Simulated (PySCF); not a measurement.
```xyz
4
charge 0, multiplicity 1
Cu   -0.0082    0.0071   -0.6395
C     0.0017   -0.0007    1.1811
O     0.0142   -0.0121    2.3104
Br   -0.0077    0.0056   -2.8520
```

What structure does this define?

It has 4 atoms: 1 carbon, 1 bromine, 1 copper and 1 oxygen (CBrCuO). Its SMILES string is `[O+]#[C-]->[Cu][Br]`. This geometry has C∞v symmetry. All atoms lie on one line. Coordination: 1 Cu linear; 1 C linear.

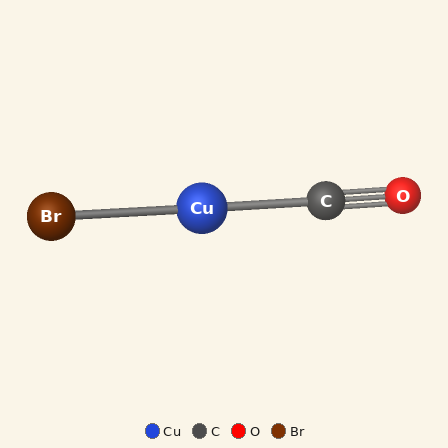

Figure drawn from computed geometries.

The PBE/pcSseg-1 Cu:pcSseg-2 NMR shielding run behind this (4 atoms in its input) took 17 s on one thread (processor not recorded).
